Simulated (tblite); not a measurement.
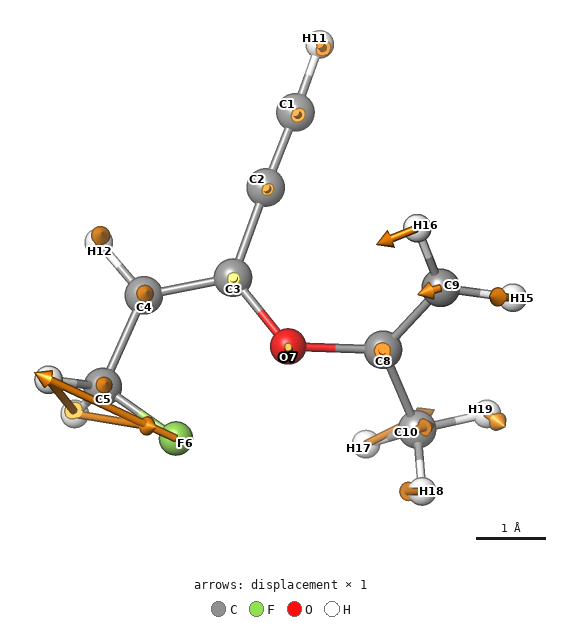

This is a relaxation of C8H9FO. The starting structure is drawn; orange arrows show the displacements, at their true length. The two geometries are superimposed by the best rigid fit.

Style: ball-and-stick. Shown face on.

All numbers below come from tblite, GFN2-xTB geometry optimisation, gas phase. 

> Describe the change and its energy.

The F atom moves most after the best rigid fit: 2.39 Å. By element the largest moves are F 2.39 Å, H 2.12 Å, O 0.87 Å, C 0.38 Å. Among the contacts that change: C–H 1.129 → 1.088 Å, C–H 1.079 → 1.049 Å, C–H 1.104 → 1.075 Å, C–C 1.441 → 1.421 Å. Among the angles between lasting bonds that change: C–C–H 105.0° → 111.5°, C–C–F 104.8° → 110.7°, C–C–O 124.1° → 118.8°. Among other motions, groups turn about C–C by about 150°, C–O by about 60°, C–O by about 40°. Over 237 geometry steps the energy falls by 84.9 kJ/mol. Cost: 3.2 s on 1 thread of Arm Neoverse N1, with other jobs on the host.
